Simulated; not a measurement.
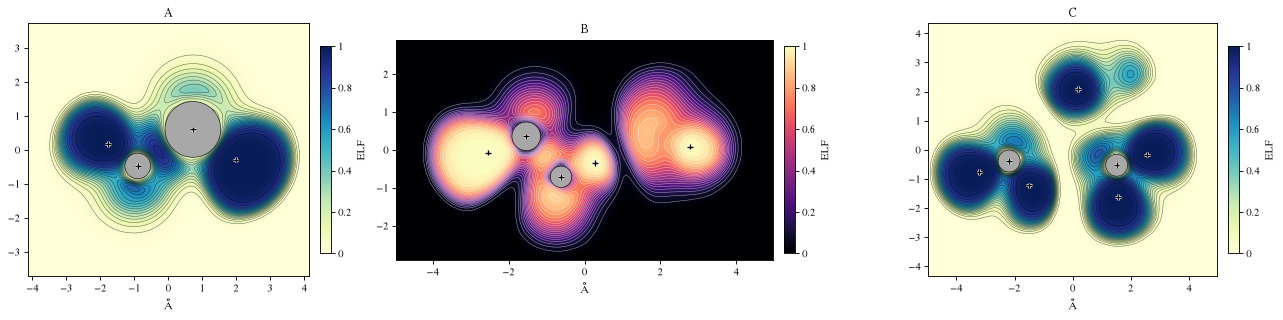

The ELF of 3 systems, each on a plane through atoms (crosses mark nuclei in the plane; grey discs cover the cores).

Computed with an electronic-structure code, RKS PBE0-D4/def2-TZVPP.

System 1: C$_{2}$H$_{6}$Si···CH$_{4}$, the plane of atoms H12, C5 and H13. The product side of a reaction path; geometry: PBE0-D4/def2-TZVP.

| atom | x (Å) | y (Å) | z (Å) |
| --- | --- | --- | --- |
| Si | -1.4548 | -0.2601 | 0.2103 |
| C | 1.5129 | -1.5572 | -0.4854 |
| H | 2.0679 | -0.6225 | -0.4136 |
| C | -0.5970 | 0.6151 | 1.6612 |
| C | -1.0656 | 1.0182 | -1.1393 |
| H | 0.7754 | -1.4865 | -1.2860 |
| H | 2.1970 | -2.3754 | -0.7095 |
| H | 1.0183 | -1.7650 | 0.4648 |
| H | -1.2568 | 1.4547 | 1.9301 |
| H | 0.3762 | 1.0485 | 1.4130 |
| H | -0.5031 | -0.0125 | 2.5493 |
| H | -1.2910 | 0.6645 | -2.1470 |
| H | -1.7351 | 1.8695 | -0.9407 |
| H | -0.0442 | 1.4087 | -1.1069 |

System 2: CH$_{6}$Ge···H$_{2}$O, the plane of atoms Ge1, C7 and H10. The product side of a reaction path; geometry: PBE0-D4/def2-TZVP.

```xyz
11

Ge   -1.0454    0.7223   -0.4169
O     1.4133   -0.2836    2.0689
H    -1.7225    1.5073   -1.5552
H    -2.1116    0.3380    0.6226
H    -0.0432    1.6814    0.2676
H     2.3601   -0.2380    1.9179
C    -0.1164   -0.8528   -1.0886
H     1.0800    0.5841    1.8240
H    -0.8260   -1.5455   -1.5423
H     0.6217   -0.5670   -1.8391
H     0.3900   -1.3463   -0.2587
```

System 3: H$_{4}$OSi···CH$_{4}$O, the plane of atoms H6, O7 and C8. The reactant side of a reaction path; geometry: PBE0-D4/def2-TZVP.

```xyz
12

Si   -2.0306    0.4121   -0.1437
O    -1.1019   -0.2465    1.0652
H    -2.1832    1.8790    0.0320
H    -1.3128    0.1084   -1.4002
H    -3.3818   -0.2088   -0.1534
H     0.7628    0.2110    0.7488
O     1.5746    0.5627    0.3627
C     2.1467   -0.4334   -0.4460
H    -1.4366   -0.1954    1.9618
H     2.4334   -1.3249    0.1270
H     1.4796   -0.7479   -1.2598
H     3.0500   -0.0161   -0.8942
```

### Match each panel to its system.

Panel A is system 2, CH$_{6}$Ge···H$_{2}$O: the plane holds Ge, H and C. C–Ge (1.95 Å): the ELF peaks at about 0.90 between the atoms: localised, covalent bonding. Panel B is system 3, H$_{4}$OSi···CH$_{4}$O: the plane holds H, O and C. C–O (1.40 Å): the ELF peaks at about 0.90 between the atoms; a shared but strongly polarised pair. Panel C is system 1, C$_{2}$H$_{6}$Si···CH$_{4}$: the plane holds C and H. C–H (1.09 Å): the ELF climbs to about 1 towards the hydrogen, as it does in any bond to H: a covalent bond by its length.

Cost: 3 timed runs behind this (PBE0-D4/def2-TZVPP; inputs of 11 to 14 atoms) took 1.5 to 3.1 s of wall time each, on 4 threads of Arm Neoverse V1 or Arm Neoverse V2. Launch command: `dft run in.yaml --threads 4 --pin off --events-out ev --progress --plain --max-ram 9574MiB`. The hosts were shared, and the program was a development build.
